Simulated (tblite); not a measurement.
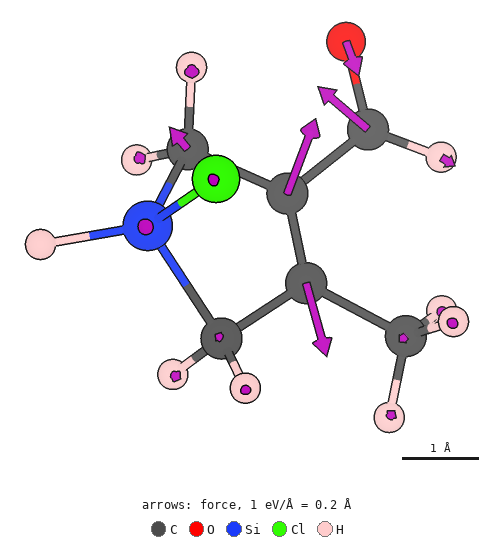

Starting geometry of C6H9ClOSi with the computed forces as purple arrows. Style: ball-and-stick. Shown at a tilt.

Theory: GFN2-xTB geometry optimisation, gas phase (tblite). 

Is this structure relaxed? If not, where do the atoms go?

Answer. It isn't relaxed: the largest force vector, on a C atom, is 6.09 eV/Å. The final displacements have little in common with the starting forces (cosine between the two patterns 0.09). The largest move after the best rigid fit is that of the Cl atom, 1.09 Å. Largest moves by element: Cl 1.09 Å, H 0.73 Å, C 0.32 Å, O 0.21 Å, Si 0.19 Å. Among the contacts that change: C–C 1.268 → 1.346 Å, C–C 1.520 → 1.456 Å, Cl–Si 2.074 → 2.017 Å, C–H 1.057 → 1.107 Å. Among the angles between lasting bonds that change: H–C–H 114.7° → 105.8°, C–C–Si 98.7° → 105.8°, Si–C–H 105.8° → 112.8°. Among other motions, torsion angles change about C–Si by about 30°, C–Si by about 30°, C–C by about 25°. The energy falls by 78.4 kJ/mol in 84 geometry steps. The run took 0.79 s on 1 thread of Arm Neoverse V1, on a shared host.
